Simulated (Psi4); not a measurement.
**B3LYP/6-31G(d) (spherical functions) run of GaNH4 (GaH2(NH2))**

What is the vertical singlet–triplet gap of GaNH4 (GaH2(NH2)) at B3LYP/6-31G* (spherical functions)? 

The calculation is run with Psi4 1.11.

1 further run of the same task is left out (set aside as unsound or not needed).

### Step 1. The molecule

GaNH4: 6 atoms, total charge 0, spin state singlet. SMILES: `[H][Ga]([H])[NH2]`. The shape comes from GFN2-xTB, which is rough for such elements, and wasn't checked as a minimum.

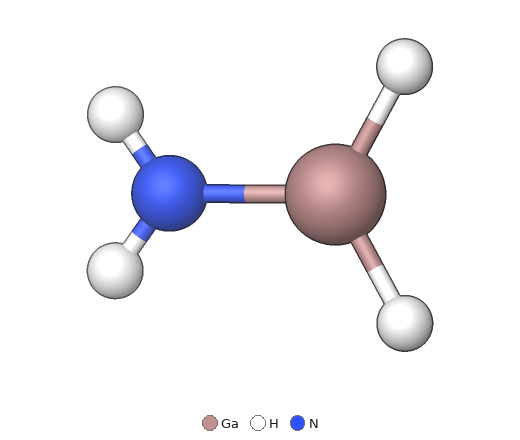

The structure, seen from a chosen angle (gallium pink, hydrogen white, nitrogen blue).

### Step 2. The energy at B3LYP/6-31G(d) (spherical functions)

Input file input.dat:

```
memory 1600 MB

molecule {
  Ga     0.424050     0.733460     0.007650
  H      1.890040     0.754090     0.501460
  H     -0.291350     2.018260    -0.474150
  N     -0.478200    -0.825800    -0.001250
  H     -1.435720    -0.951110    -0.308080
  H     -0.108820    -1.728900     0.274370
  symmetry c1
}

set basis 6-31G*
set puream true
set e_convergence 1e-09
set d_convergence 1e-08
set scf_type pk
set dft_radial_points 99
set dft_spherical_points 590

energy("b3lyp")
print_variables()
```

Launch:

```
$ psi4 input.dat output.dat -n 1
```

output.dat:

```text
[...]
  Running in c1 symmetry.
[...]
  Nuclear repulsion =  108.906552615978484
[...]
  Multiplicity = 1
[...]
  Nalpha       = 21
  Nbeta        = 21
[...]
    Number of basis functions: 54
[...]
   @RKS iter   1: -1979.78560365550834   -1.54585e+00   5.51621e-02 ADIIS/DIIS
[...]
   @RKS iter  12: -1981.77661312901046   -2.04636e-12   2.50856e-09 DIIS
[...]
    Orbital Energies [Eh]
    ---------------------
    Doubly Occupied:
       1A   -372.545867     2A    -45.940577     3A    -40.697510
       4A    -40.694078     5A    -40.693520     6A    -14.311553
       7A     -5.510827     8A     -3.797870     9A     -3.789600
      10A     -3.789302    11A     -0.858278    12A     -0.828713
      13A     -0.826116    14A     -0.825464    15A     -0.824393
      16A     -0.796964    17A     -0.474206    18A     -0.467891
      19A     -0.349307    20A     -0.298762    21A     -0.257228
[...]
  @RKS Final Energy: -1981.77661312901046
   => Energetics <=
    Nuclear Repulsion Energy =            108.9065526159784838
    One-Electron Energy =               -2976.8711886609280555
    Two-Electron Energy =                 953.3845242530701398
    DFT Exchange-Correlation Energy =     -67.1965013371309965
    Empirical Dispersion Energy =           0.0000000000000000
    VV10 Nonlocal Energy =                  0.0000000000000000
    Total Energy =                      -1981.7766131290104568
[...]
 Multipole Moments:
 ------------------------------------------------------------------------------------
     Multipole            Electronic (a.u.)      Nuclear  (a.u.)        Total (a.u.)
 ------------------------------------------------------------------------------------
 L = 1.  Multiply by 2.5417464519 to convert [e a0] to [Debye]
 Dipole X            :          1.7223571           -1.9963096           -0.2739525
 Dipole Y            :          2.9687711           -3.4536159           -0.4848448
 Dipole Z            :          0.0212434           -0.0398680           -0.0186246
 Magnitude           :                                                    0.5571995
[...]
```

Run time: 8.1 s. Hardware: 1 thread of Intel Xeon Platinum 8488C (Sapphire Rapids), shared host; peak memory 0.69 GiB.

### Step 3. The triplet: energy and forces at UB3LYP/6-31G(d) (spherical functions)

Input file job.dat:

```
memory 1600 mb

molecule {
  0 3
  Ga     0.80133836     1.38603852     0.01445640
  H      3.57165796     1.42502357     0.94762206
  H     -0.55057171     3.81395865    -0.89601364
  N     -0.90366703    -1.56053583    -0.00236216
  H     -2.71311759    -1.79733741    -0.58218682
  H     -0.20564000    -3.26714750     0.51848416
  units bohr
  symmetry c1
}

set {
  reference            uks
  puream               true
  e_convergence        1e-09
  d_convergence        1e-08
  scf_type             pk
  dft_radial_points    99
  dft_spherical_points 590
  maxiter              200
}

e, wfn = gradient('b3lyp/6-31G*', return_wfn=True)
oeprop(wfn, 'WIBERG_LOWDIN_INDICES', 'DIPOLE', 'MAYER_INDICES')
```

Launch:

```
$ psi4 -n 1 job.dat job.out
```

job.out:

```text
[...]
  Running in c1 symmetry.
[...]
  Nuclear repulsion =  108.906552836141557
[...]
  Multiplicity = 3
[...]
  Nalpha       = 22
  Nbeta        = 20
[...]
    Number of basis functions: 54
[...]
   @UKS iter   1: -1979.54275635662520   -1.30300e+00   5.52407e-02 DIIS/ADIIS
[...]
   @UKS iter  17: -1981.59436994656335   -1.09139e-11   9.07772e-09 DIIS
[...]
   @S^2 Observed:                2.005106690E+00
[...]
    Orbital Energies [Eh]
    ---------------------
    Alpha Occupied:
       1A   -372.530239     2A    -45.926056     3A    -40.681939
       4A    -40.680205     5A    -40.679561     6A    -14.463800
       7A     -5.496304     8A     -3.779526     9A     -3.778467
      10A     -3.775286    11A     -0.983045    12A     -0.815655
      13A     -0.815093    14A     -0.812866    15A     -0.810716
      16A     -0.807270    17A     -0.596703    18A     -0.542036
      19A     -0.434568    20A     -0.373621    21A     -0.291028
      22A     -0.094806
    Alpha Virtual:
      23A     -0.028470    24A      0.056795    25A      0.079439
[...]
  @UKS Final Energy: -1981.59436994656335
   => Energetics <=
    Nuclear Repulsion Energy =            108.9065528361415573
    One-Electron Energy =               -2976.0509315367062300
    Two-Electron Energy =                 952.6872662197392856
    DFT Exchange-Correlation Energy =     -67.1372574657379033
    Empirical Dispersion Energy =           0.0000000000000000
    VV10 Nonlocal Energy =                  0.0000000000000000
    Total Energy =                      -1981.5943699465633472
[...]
  -Total Gradient:
     Atom            X                  Y                   Z
    ------   -----------------  -----------------  -----------------
       1       -0.051388610102    -0.087797309377    -0.000415281850
       2       -0.003113456618     0.006759409749    -0.006535029173
       3        0.007608961614     0.000598526716     0.006439569180
       4        0.044941140761     0.078006735995     0.000458215496
       5        0.010416245094    -0.003865394599    -0.002621834565
       6       -0.008464327686     0.006298010314     0.002674466292
[...]
 Multipole Moments:
 ------------------------------------------------------------------------------------
     Multipole            Electronic (a.u.)      Nuclear  (a.u.)        Total (a.u.)
 ------------------------------------------------------------------------------------
 L = 1.  Multiply by 2.5417464519 to convert [e a0] to [Debye]
 Dipole X            :          0.7992737           -1.9963096           -1.1970358
 Dipole Y            :          1.3936370           -3.4536159           -2.0599788
 Dipole Z            :          0.0239954           -0.0398680           -0.0158725
 Magnitude           :                                                    2.3825741
[...]
```

It took 18 s on 1 thread of Intel Xeon Platinum 8488C (Sapphire Rapids), shared host; peak memory 0.69 GiB.

### Step 4. Summary of results

Level: B3LYP/6-31G* (spherical functions).

```
                                        quantity           value
                           singlet: total energy  -1981.77661 Eh
                          singlet: dipole moment          1.42 D
                            singlet: HOMO energy        -7.00 eV
                            singlet: LUMO energy        -0.83 eV
                          singlet: HOMO–LUMO gap         6.16 eV
                           triplet: total energy  -1981.59437 Eh
                          triplet: dipole moment          6.06 D
     triplet: HOMO energy (highest over α and β)        -2.58 eV
                                   triplet: ⟨S²⟩           2.005
               triplet: largest force on an atom      5.231 eV/Å
vertical energy of the triplet above the singlet        4.959 eV
```

What this shows: At this shape the triplet lies 4.96 eV (114 kcal/mol) above the singlet.
